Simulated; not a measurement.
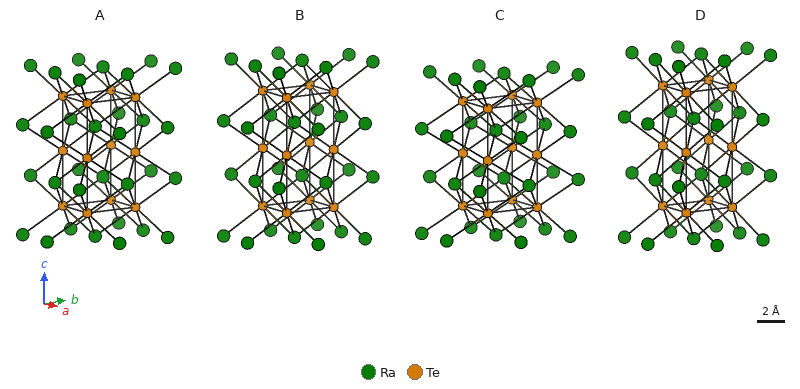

4 geometries from one relaxation of a crystal of RaTe (built on the antiNiAs type) (coarse preliminary run), in shuffled order. Style: ball-and-stick. Shown: the cell of the calculation, slightly off an axis.

Level of theory: DFT PBEsol, scalar-relativistic, plane waves, PAW. (plane-wave cutoff 600 eV; k-point mesh 4 × 4 × 4; occupations gaussian; smearing width 0.05 eV; no spin polarisation; cell relaxed at fixed volume; force threshold 0.04 eV/Å; at most 40 steps)

Q: Order the frames from highest to lowest energy.

A: C, A, B, D. They are steps 0, 1, 2, 4, at +0.675 eV per cell of the calculation, +0.299 eV per cell of the calculation, +73.8 meV per cell of the calculation relative to the last. No atom moves by more than 0.005 Å relative to the cell. The drawn cell changes at constant volume: a = b 5.796 → 5.409 Å (−6.7 %), c 8.079 → 9.278 Å (+14.8 %). Near-neighbour distances that change, for instance: Ra–Te 3.909 → 3.890 Å. Among the angles between lasting bonds that change: Te–Ra–Te 62.2° → 73.2°, Ra–Te–Ra 84.3° → 91.9°, Ra–Te–Ra 95.7° → 88.1°. The space group stays P6_3/mmc (No. 194). After 3 accepted moves (4 points after the start) the energy has fallen by 0.675 eV per cell of the calculation. All forces vanish by symmetry, so only the cell relaxes. The pressure goes from −3.90 to −4.28 GPa. The SCF was repeated once at an unchanged geometry on a basis and grid sized afresh for the cell, which shifted the energy by 0.1 meV per cell of the calculation at most. The run took about 3 core-minutes on a shared host.
